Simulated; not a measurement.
**AlN$_{3}$H$_{8}$: molecular dynamics (part 2 of 3)**

AlN$_{3}$H$_{8}$; RKS PBE-D4/def2-SVP. It belongs to a series of runs on one base structure; here: dynamics from the highest image of the converged band.

Geometry of the input (Å):
```
Al -0.1022  0.1272  0.1813
H  0.7817  -1.2188  1.1342
N  0.5366  1.7989  0.2974
N  -1.8160  -0.2825  0.5266
H  0.9813  -1.3728  0.1417
N  0.7938  -0.8968  -1.1753
H  1.3404  2.1568  -0.2225
H  0.3044  2.4465  1.0532
H  -2.5887  0.3696  0.3774
H  -2.1186  -1.0353  1.1468
H  1.6372  -0.5811  -1.6686
H  0.2500  -1.5120  -1.7922
```

### The program's output, continued
```
md step   106: t =    53.00 fs  T =   410.9 K  F+E_penalty+E_count = -11184.30292343 eV  E_kin = 0.531189 eV  conserved = -11183.77173396 eV  (29 SCF iters, 3 dispersion substeps)
md step   107: t =    53.50 fs  T =   410.4 K  F+E_penalty+E_count = -11184.30218930 eV  E_kin = 0.530442 eV  conserved = -11183.77174765 eV  (29 SCF iters, 3 dispersion substeps)
md step   108: t =    54.00 fs  T =   413.9 K  F+E_penalty+E_count = -11184.30697479 eV  E_kin = 0.535059 eV  conserved = -11183.77191624 eV  (29 SCF iters, 3 dispersion substeps)
md step   109: t =    54.50 fs  T =   419.7 K  F+E_penalty+E_count = -11184.31467497 eV  E_kin = 0.542524 eV  conserved = -11183.77215104 eV  (29 SCF iters, 3 dispersion substeps)
md step   110: t =    55.00 fs  T =   424.9 K  F+E_penalty+E_count = -11184.32163932 eV  E_kin = 0.549289 eV  conserved = -11183.77235006 eV  (29 SCF iters, 3 dispersion substeps)
md step   111: t =    55.50 fs  T =   427.3 K  F+E_penalty+E_count = -11184.32475387 eV  E_kin = 0.552303 eV  conserved = -11183.77245107 eV  (29 SCF iters, 3 dispersion substeps)
md step   112: t =    56.00 fs  T =   425.5 K  F+E_penalty+E_count = -11184.32243534 eV  E_kin = 0.549990 eV  conserved = -11183.77244551 eV  (29 SCF iters, 3 dispersion substeps)
md step   113: t =    56.50 fs  T =   419.7 K  F+E_penalty+E_count = -11184.31482308 eV  E_kin = 0.542475 eV  conserved = -11183.77234774 eV  (30 SCF iters, 3 dispersion substeps)
md step   114: t =    57.00 fs  T =   411.1 K  F+E_penalty+E_count = -11184.30356091 eV  E_kin = 0.531385 eV  conserved = -11183.77217578 eV  (29 SCF iters, 3 dispersion substeps)
md step   115: t =    57.50 fs  T =   401.9 K  F+E_penalty+E_count = -11184.29144550 eV  E_kin = 0.519473 eV  conserved = -11183.77197297 eV  (29 SCF iters, 3 dispersion substeps)
md step   116: t =    58.00 fs  T =   394.4 K  F+E_penalty+E_count = -11184.28168353 eV  E_kin = 0.509859 eV  conserved = -11183.77182442 eV  (28 SCF iters, 3 dispersion substeps)
md step   117: t =    58.50 fs  T =   390.5 K  F+E_penalty+E_count = -11184.27657642 eV  E_kin = 0.504760 eV  conserved = -11183.77181622 eV  (29 SCF iters, 3 dispersion substeps)
md step   118: t =    59.00 fs  T =   390.1 K  F+E_penalty+E_count = -11184.27625167 eV  E_kin = 0.504289 eV  conserved = -11183.77196272 eV  (29 SCF iters, 3 dispersion substeps)
md step   119: t =    59.50 fs  T =   391.7 K  F+E_penalty+E_count = -11184.27845880 eV  E_kin = 0.506272 eV  conserved = -11183.77218691 eV  (29 SCF iters, 3 dispersion substeps)
md step   120: t =    60.00 fs  T =   392.5 K  F+E_penalty+E_count = -11184.27972278 eV  E_kin = 0.507350 eV  conserved = -11183.77237300 eV  (30 SCF iters, 3 dispersion substeps)
md step   121: t =    60.50 fs  T =   390.4 K  F+E_penalty+E_count = -11184.27710697 eV  E_kin = 0.504669 eV  conserved = -11183.77243760 eV  (29 SCF iters, 3 dispersion substeps)
md step   122: t =    61.00 fs  T =   384.6 K  F+E_penalty+E_count = -11184.26952546 eV  E_kin = 0.497162 eV  conserved = -11183.77236345 eV  (29 SCF iters, 3 dispersion substeps)
md step   123: t =    61.50 fs  T =   375.9 K  F+E_penalty+E_count = -11184.25805501 eV  E_kin = 0.485866 eV  conserved = -11183.77218895 eV  (29 SCF iters, 3 dispersion substeps)
md step   124: t =    62.00 fs  T =   366.2 K  F+E_penalty+E_count = -11184.24537088 eV  E_kin = 0.473392 eV  conserved = -11183.77197846 eV  (29 SCF iters, 3 dispersion substeps)
md step   125: t =    62.50 fs  T =   358.2 K  F+E_penalty+E_count = -11184.23474670 eV  E_kin = 0.462948 eV  conserved = -11183.77179901 eV  (29 SCF iters, 3 dispersion substeps)
md step   126: t =    63.00 fs  T =   353.8 K  F+E_penalty+E_count = -11184.22897677 eV  E_kin = 0.457264 eV  conserved = -11183.77171249 eV  (30 SCF iters, 3 dispersion substeps)
md step   127: t =    63.50 fs  T =   354.0 K  F+E_penalty+E_count = -11184.22937244 eV  E_kin = 0.457604 eV  conserved = -11183.77176859 eV  (30 SCF iters, 3 dispersion substeps)
md step   128: t =    64.00 fs  T =   358.2 K  F+E_penalty+E_count = -11184.23498873 eV  E_kin = 0.463010 eV  conserved = -11183.77197883 eV  (30 SCF iters, 3 dispersion substeps)
md step   129: t =    64.50 fs  T =   363.8 K  F+E_penalty+E_count = -11184.24250844 eV  E_kin = 0.470230 eV  conserved = -11183.77227828 eV  (28 SCF iters, 3 dispersion substeps)
md step   130: t =    65.00 fs  T =   367.3 K  F+E_penalty+E_count = -11184.24730552 eV  E_kin = 0.474777 eV  conserved = -11183.77252879 eV  (29 SCF iters, 3 dispersion substeps)
md step   131: t =    65.50 fs  T =   365.9 K  F+E_penalty+E_count = -11184.24558679 eV  E_kin = 0.472999 eV  conserved = -11183.77258737 eV  (28 SCF iters, 3 dispersion substeps)
md step   132: t =    66.00 fs  T =   359.1 K  F+E_penalty+E_count = -11184.23655262 eV  E_kin = 0.464152 eV  conserved = -11183.77240046 eV  (29 SCF iters, 3 dispersion substeps)
md step   133: t =    66.50 fs  T =   349.0 K  F+E_penalty+E_count = -11184.22318012 eV  E_kin = 0.451131 eV  conserved = -11183.77204903 eV  (29 SCF iters, 3 dispersion substeps)
md step   134: t =    67.00 fs  T =   339.8 K  F+E_penalty+E_count = -11184.21094625 eV  E_kin = 0.439232 eV  conserved = -11183.77171398 eV  (29 SCF iters, 3 dispersion substeps)
md step   135: t =    67.50 fs  T =   335.3 K  F+E_penalty+E_count = -11184.20503870 eV  E_kin = 0.433462 eV  conserved = -11183.77157672 eV  (29 SCF iters, 3 dispersion substeps)
md step   136: t =    68.00 fs  T =   337.2 K  F+E_penalty+E_count = -11184.20758105 eV  E_kin = 0.435868 eV  conserved = -11183.77171342 eV  (28 SCF iters, 3 dispersion substeps)
md step   137: t =    68.50 fs  T =   343.8 K  F+E_penalty+E_count = -11184.21646706 eV  E_kin = 0.444414 eV  conserved = -11183.77205301 eV  (28 SCF iters, 3 dispersion substeps)
md step   138: t =    69.00 fs  T =   351.2 K  F+E_penalty+E_count = -11184.22643660 eV  E_kin = 0.454014 eV  conserved = -11183.77242289 eV  (29 SCF iters, 3 dispersion substeps)
md step   139: t =    69.50 fs  T =   355.2 K  F+E_penalty+E_count = -11184.23172301 eV  E_kin = 0.459081 eV  conserved = -11183.77264188 eV  (29 SCF iters, 3 dispersion substeps)
md step   140: t =    70.00 fs  T =   353.0 K  F+E_penalty+E_count = -11184.22886848 eV  E_kin = 0.456265 eV  conserved = -11183.77260375 eV  (29 SCF iters, 3 dispersion substeps)
md step   141: t =    70.50 fs  T =   345.1 K  F+E_penalty+E_count = -11184.21839468 eV  E_kin = 0.446072 eV  conserved = -11183.77232310 eV  (29 SCF iters, 3 dispersion substeps)
md step   142: t =    71.00 fs  T =   334.7 K  F+E_penalty+E_count = -11184.20458207 eV  E_kin = 0.432648 eV  conserved = -11183.77193400 eV  (29 SCF iters, 3 dispersion substeps)
md step   143: t =    71.50 fs  T =   326.3 K  F+E_penalty+E_count = -11184.19338879 eV  E_kin = 0.421757 eV  conserved = -11183.77163144 eV  (29 SCF iters, 3 dispersion substeps)
md step   144: t =    72.00 fs  T =   323.3 K  F+E_penalty+E_count = -11184.18945916 eV  E_kin = 0.417896 eV  conserved = -11183.77156327 eV  (29 SCF iters, 3 dispersion substeps)
md step   145: t =    72.50 fs  T =   326.6 K  F+E_penalty+E_count = -11184.19385500 eV  E_kin = 0.422111 eV  conserved = -11183.77174370 eV  (29 SCF iters, 3 dispersion substeps)
md step   146: t =    73.00 fs  T =   334.0 K  F+E_penalty+E_count = -11184.20380935 eV  E_kin = 0.431751 eV  conserved = -11183.77205807 eV  (30 SCF iters, 3 dispersion substeps)
md step   147: t =    73.50 fs  T =   342.0 K  F+E_penalty+E_count = -11184.21445036 eV  E_kin = 0.442102 eV  conserved = -11183.77234842 eV  (30 SCF iters, 3 dispersion substeps)
md step   148: t =    74.00 fs  T =   347.2 K  F+E_penalty+E_count = -11184.22123464 eV  E_kin = 0.448734 eV  conserved = -11183.77250038 eV  (30 SCF iters, 3 dispersion substeps)
md step   149: t =    74.50 fs  T =   347.6 K  F+E_penalty+E_count = -11184.22177662 eV  E_kin = 0.449304 eV  conserved = -11183.77247271 eV  (30 SCF iters, 3 dispersion substeps)
md step   150: t =    75.00 fs  T =   343.7 K  F+E_penalty+E_count = -11184.21654078 eV  E_kin = 0.444253 eV  conserved = -11183.77228819 eV  (29 SCF iters, 3 dispersion substeps)
md step   151: t =    75.50 fs  T =   337.7 K  F+E_penalty+E_count = -11184.20847906 eV  E_kin = 0.436458 eV  conserved = -11183.77202091 eV  (29 SCF iters, 3 dispersion substeps)
md step   152: t =    76.00 fs  T =   332.7 K  F+E_penalty+E_count = -11184.20182251 eV  E_kin = 0.430038 eV  conserved = -11183.77178473 eV  (29 SCF iters, 3 dispersion substeps)
md step   153: t =    76.50 fs  T =   331.6 K  F+E_penalty+E_count = -11184.20027055 eV  E_kin = 0.428572 eV  conserved = -11183.77169866 eV  (29 SCF iters, 3 dispersion substeps)
md step   154: t =    77.00 fs  T =   335.2 K  F+E_penalty+E_count = -11184.20516314 eV  E_kin = 0.433342 eV  conserved = -11183.77182109 eV  (29 SCF iters, 3 dispersion substeps)
md step   155: t =    77.50 fs  T =   342.4 K  F+E_penalty+E_count = -11184.21462840 eV  E_kin = 0.442531 eV  conserved = -11183.77209702 eV  (29 SCF iters, 3 dispersion substeps)
md step   156: t =    78.00 fs  T =   349.7 K  F+E_penalty+E_count = -11184.22445398 eV  E_kin = 0.452077 eV  conserved = -11183.77237745 eV  (28 SCF iters, 3 dispersion substeps)
md step   157: t =    78.50 fs  T =   354.2 K  F+E_penalty+E_count = -11184.23034612 eV  E_kin = 0.457831 eV  conserved = -11183.77251557 eV  (29 SCF iters, 3 dispersion substeps)
md step   158: t =    79.00 fs  T =   354.1 K  F+E_penalty+E_count = -11184.23014827 eV  E_kin = 0.457686 eV  conserved = -11183.77246256 eV  (29 SCF iters, 3 dispersion substeps)
md step   159: t =    79.50 fs  T =   349.9 K  F+E_penalty+E_count = -11184.22460431 eV  E_kin = 0.452320 eV  conserved = -11183.77228394 eV  (29 SCF iters, 3 dispersion substeps)
md step   160: t =    80.00 fs  T =   343.8 K  F+E_penalty+E_count = -11184.21642473 eV  E_kin = 0.444337 eV  conserved = -11183.77208799 eV  (29 SCF iters, 3 dispersion substeps)
md step   161: t =    80.50 fs  T =   337.9 K  F+E_penalty+E_count = -11184.20865723 eV  E_kin = 0.436707 eV  conserved = -11183.77195056 eV  (29 SCF iters, 3 dispersion substeps)
md step   162: t =    81.00 fs  T =   333.9 K  F+E_penalty+E_count = -11184.20348961 eV  E_kin = 0.431596 eV  conserved = -11183.77189405 eV  (29 SCF iters, 3 dispersion substeps)
md step   163: t =    81.50 fs  T =   332.6 K  F+E_penalty+E_count = -11184.20183762 eV  E_kin = 0.429926 eV  conserved = -11183.77191189 eV  (30 SCF iters, 3 dispersion substeps)
md step   164: t =    82.00 fs  T =   333.8 K  F+E_penalty+E_count = -11184.20341558 eV  E_kin = 0.431427 eV  conserved = -11183.77198838 eV  (29 SCF iters, 3 dispersion substeps)
md step   165: t =    82.50 fs  T =   336.4 K  F+E_penalty+E_count = -11184.20698439 eV  E_kin = 0.434882 eV  conserved = -11183.77210226 eV  (29 SCF iters, 3 dispersion substeps)
md step   166: t =    83.00 fs  T =   339.2 K  F+E_penalty+E_count = -11184.21070113 eV  E_kin = 0.438476 eV  conserved = -11183.77222509 eV  (29 SCF iters, 3 dispersion substeps)
md step   167: t =    83.50 fs  T =   340.6 K  F+E_penalty+E_count = -11184.21259056 eV  E_kin = 0.440269 eV  conserved = -11183.77232128 eV  (28 SCF iters, 3 dispersion substeps)
md step   168: t =    84.00 fs  T =   339.5 K  F+E_penalty+E_count = -11184.21112790 eV  E_kin = 0.438775 eV  conserved = -11183.77235303 eV  (29 SCF iters, 3 dispersion substeps)
md step   169: t =    84.50 fs  T =   335.4 K  F+E_penalty+E_count = -11184.20583907 eV  E_kin = 0.433546 eV  conserved = -11183.77229258 eV  (29 SCF iters, 3 dispersion substeps)
md step   170: t =    85.00 fs  T =   329.2 K  F+E_penalty+E_count = -11184.19771215 eV  E_kin = 0.425569 eV  conserved = -11183.77214268 eV  (29 SCF iters, 3 dispersion substeps)
md step   171: t =    85.50 fs  T =   322.7 K  F+E_penalty+E_count = -11184.18911612 eV  E_kin = 0.417163 eV  conserved = -11183.77195269 eV  (29 SCF iters, 3 dispersion substeps)
md step   172: t =    86.00 fs  T =   318.1 K  F+E_penalty+E_count = -11184.18300993 eV  E_kin = 0.411200 eV  conserved = -11183.77181024 eV  (29 SCF iters, 3 dispersion substeps)
md step   173: t =    86.50 fs  T =   317.0 K  F+E_penalty+E_count = -11184.18158772 eV  E_kin = 0.409786 eV  conserved = -11183.77180182 eV  (28 SCF iters, 3 dispersion substeps)
md step   174: t =    87.00 fs  T =   319.5 K  F+E_penalty+E_count = -11184.18496252 eV  E_kin = 0.413001 eV  conserved = -11183.77196103 eV  (29 SCF iters, 3 dispersion substeps)
md step   175: t =    87.50 fs  T =   323.7 K  F+E_penalty+E_count = -11184.19068188 eV  E_kin = 0.418450 eV  conserved = -11183.77223223 eV  (28 SCF iters, 3 dispersion substeps)
md step   176: t =    88.00 fs  T =   326.6 K  F+E_penalty+E_count = -11184.19460270 eV  E_kin = 0.422120 eV  conserved = -11183.77248317 eV  (26 SCF iters, 3 dispersion substeps)
md step   177: t =    88.50 fs  T =   325.2 K  F+E_penalty+E_count = -11184.19291714 eV  E_kin = 0.420343 eV  conserved = -11183.77257424 eV  (29 SCF iters, 3 dispersion substeps)
md step   178: t =    89.00 fs  T =   318.6 K  F+E_penalty+E_count = -11184.18427203 eV  E_kin = 0.411825 eV  conserved = -11183.77244685 eV  (29 SCF iters, 3 dispersion substeps)
md step   179: t =    89.50 fs  T =   308.3 K  F+E_penalty+E_count = -11184.17065320 eV  E_kin = 0.398489 eV  conserved = -11183.77216456 eV  (28 SCF iters, 3 dispersion substeps)
md step   180: t =    90.00 fs  T =   297.5 K  F+E_penalty+E_count = -11184.15642836 eV  E_kin = 0.384557 eV  conserved = -11183.77187110 eV  (28 SCF iters, 3 dispersion substeps)
md step   181: t =    90.50 fs  T =   289.7 K  F+E_penalty+E_count = -11184.14615146 eV  E_kin = 0.374447 eV  conserved = -11183.77170436 eV  (29 SCF iters, 3 dispersion substeps)
md step   182: t =    91.00 fs  T =   286.8 K  F+E_penalty+E_count = -11184.14242071 eV  E_kin = 0.370692 eV  conserved = -11183.77172829 eV  (29 SCF iters, 3 dispersion substeps)
md step   183: t =    91.50 fs  T =   288.5 K  F+E_penalty+E_count = -11184.14484714 eV  E_kin = 0.372929 eV  conserved = -11183.77191833 eV  (29 SCF iters, 3 dispersion substeps)
md step   184: t =    92.00 fs  T =   292.6 K  F+E_penalty+E_count = -11184.15040303 eV  E_kin = 0.378214 eV  conserved = -11183.77218874 eV  (29 SCF iters, 3 dispersion substeps)
md step   185: t =    92.50 fs  T =   295.8 K  F+E_penalty+E_count = -11184.15476574 eV  E_kin = 0.382336 eV  conserved = -11183.77242950 eV  (28 SCF iters, 3 dispersion substeps)
md step   186: t =    93.00 fs  T =   295.2 K  F+E_penalty+E_count = -11184.15408290 eV  E_kin = 0.381547 eV  conserved = -11183.77253600 eV  (28 SCF iters, 3 dispersion substeps)
md step   187: t =    93.50 fs  T =   289.5 K  F+E_penalty+E_count = -11184.14664743 eV  E_kin = 0.374206 eV  conserved = -11183.77244110 eV  (29 SCF iters, 3 dispersion substeps)
md step   188: t =    94.00 fs  T =   279.9 K  F+E_penalty+E_count = -11184.13393125 eV  E_kin = 0.361774 eV  conserved = -11183.77215759 eV  (29 SCF iters, 3 dispersion substeps)
md step   189: t =    94.50 fs  T =   269.6 K  F+E_penalty+E_count = -11184.12032538 eV  E_kin = 0.348520 eV  conserved = -11183.77180512 eV  (29 SCF iters, 3 dispersion substeps)
md step   190: t =    95.00 fs  T =   262.8 K  F+E_penalty+E_count = -11184.11124400 eV  E_kin = 0.339671 eV  conserved = -11183.77157266 eV  (28 SCF iters, 3 dispersion substeps)
md step   191: t =    95.50 fs  T =   262.0 K  F+E_penalty+E_count = -11184.11024540 eV  E_kin = 0.338641 eV  conserved = -11183.77160411 eV  (28 SCF iters, 3 dispersion substeps)
md step   192: t =    96.00 fs  T =   266.9 K  F+E_penalty+E_count = -11184.11687812 eV  E_kin = 0.344986 eV  conserved = -11183.77189177 eV  (28 SCF iters, 3 dispersion substeps)
md step   193: t =    96.50 fs  T =   274.3 K  F+E_penalty+E_count = -11184.12681370 eV  E_kin = 0.354540 eV  conserved = -11183.77227364 eV  (28 SCF iters, 3 dispersion substeps)
md step   194: t =    97.00 fs  T =   279.9 K  F+E_penalty+E_count = -11184.13428497 eV  E_kin = 0.361743 eV  conserved = -11183.77254225 eV  (29 SCF iters, 3 dispersion substeps)
md step   195: t =    97.50 fs  T =   280.6 K  F+E_penalty+E_count = -11184.13523818 eV  E_kin = 0.362670 eV  conserved = -11183.77256800 eV  (29 SCF iters, 3 dispersion substeps)
md step   196: t =    98.00 fs  T =   276.2 K  F+E_penalty+E_count = -11184.12932875 eV  E_kin = 0.356971 eV  conserved = -11183.77235790 eV  (29 SCF iters, 3 dispersion substeps)
md step   197: t =    98.50 fs  T =   269.1 K  F+E_penalty+E_count = -11184.11983349 eV  E_kin = 0.347799 eV  conserved = -11183.77203437 eV  (29 SCF iters, 3 dispersion substeps)
md step   198: t =    99.00 fs  T =   263.0 K  F+E_penalty+E_count = -11184.11177252 eV  E_kin = 0.340008 eV  conserved = -11183.77176455 eV  (28 SCF iters, 3 dispersion substeps)
md step   199: t =    99.50 fs  T =   261.2 K  F+E_penalty+E_count = -11184.10932987 eV  E_kin = 0.337653 eV  conserved = -11183.77167673 eV  (29 SCF iters, 3 dispersion substeps)
these checks for a lower state are left out or cut short: starts, cluster_reference, orbital_swaps, neighbouring_geometries, increment
1173 factors; their error is unknown
mean field -11183.94526744 eV, -411.0024078281 hartree, gradient 7.6e-6 eV, S^2 0.000000; 0 other end points of the search recorded, 0 dependent functions left out
the calculation of the forces begins
reference -11183.94531578 eV, -411.0024096045 hartree; 21, 21 occupied and 79, 79 virtual orbitals, 1173 factors
1173 factors; their error is unknown
mean field evaluation 1632: about -11183.9453 eV, gradient 2.3e-4 eV
mean field -11183.94526744 eV, -411.0024078281 hartree, gradient 9.5e-6 eV, S^2 0.000000; 1 other end points of the search recorded, 0 dependent functions left out
the calculation of the forces begins
reference -11183.94531578 eV, -411.0024096045 hartree; 21, 21 occupied and 79, 79 virtual orbitals, 1173 factors
md step   200: t =   100.00 fs  T =   264.6 K  F+E_penalty+E_count = -11184.11386387 eV  E_kin = 0.342063 eV  conserved = -11183.77180092 eV  (28 SCF iters, 3 dispersion substeps)
```

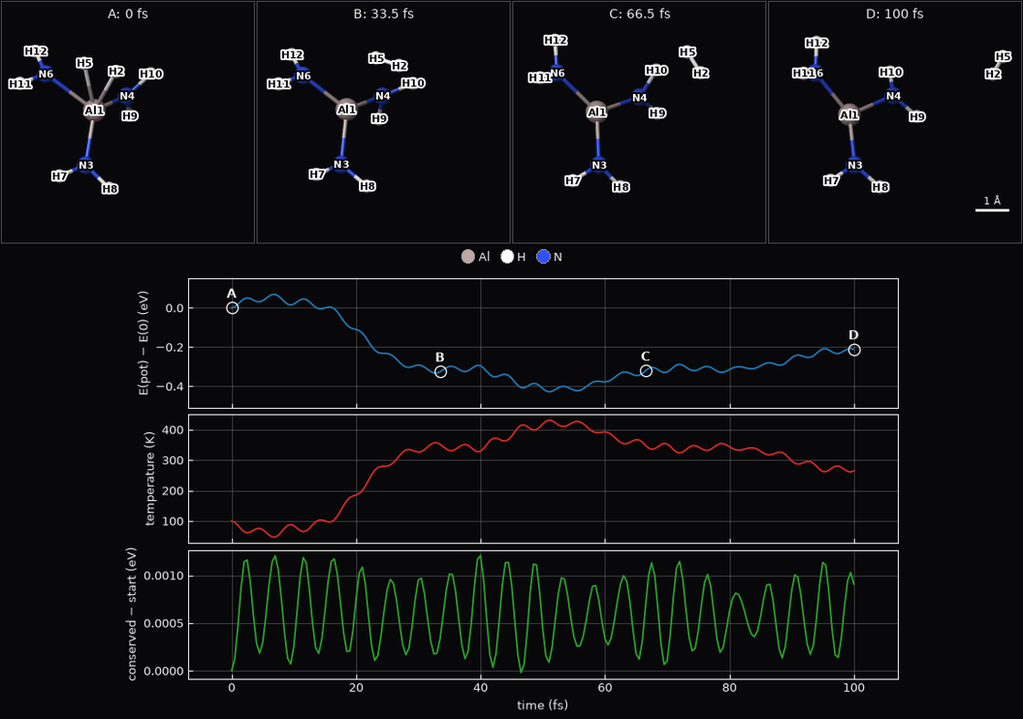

Fig. 1: Frames of the molecular dynamics (ball-and-stick, seen at a tilt) above the curves, on which the letters mark them. The trajectory kept here has 201 frames over 100 fs. The temperature starts at 100 K, ranges from 47 to 431 K and averages 344 K over the second half. The potential energy ends 0.212 eV below its first value. The conserved quantity stays within 0.0012 eV. After an unweighted best fit of the last frame on the first, the root-mean-square displacement is 1.46 Å, and H5 has moved furthest (3.46 Å).

```
Total energy: -11184.11391221 eV, -411.0086054089 hartree
Atom 0 at    -0.207827     0.311011    -0.225284 Å, force     0.570458    -0.986624     0.062018 eV/Å
Atom 1 at     0.584757    -1.983330     4.250360 Å, force     0.224347    -0.422531     0.181774 eV/Å
Atom 2 at     0.595415     1.715079     0.477294 Å, force    -0.760205     0.759320     1.365882 eV/Å
Atom 3 at    -1.558884    -0.435451     0.648049 Å, force    -0.941143    -0.246603    -0.082637 eV/Å
Atom 4 at     0.929823    -2.618536     4.555492 Å, force    -0.229836     0.426066    -0.195756 eV/Å
Atom 5 at     0.670673    -0.809923    -1.312950 Å, force     0.545115     0.602438    -0.122482 eV/Å
Atom 6 at     1.279436     2.277538     0.010477 Å, force     0.705598     0.546956    -0.410806 eV/Å
Atom 7 at     0.235413     2.247326     1.307559 Å, force     0.330569    -0.564017    -0.907689 eV/Å
Atom 8 at    -2.009816     0.081523     1.401601 Å, force    -0.250719     0.078180     0.141899 eV/Å
Atom 9 at    -2.259820    -1.059998     0.217416 Å, force     0.318453     0.189462     0.241211 eV/Å
```

Cost: the PBE-D4/def2-SVP dynamics run behind this (12 atoms in its input) needed 4.1 min of wall time on 2 threads of Intel Xeon Platinum 8375C (Ice Lake), with a peak memory of 0.21 GiB. Command: `dft run input.yaml --threads 2 --pin off --max-ram 3072MiB --backend cpu --events-out ev --progress --plain --runs-dir out`. The host was shared, so the time is rough. The program was a development build.
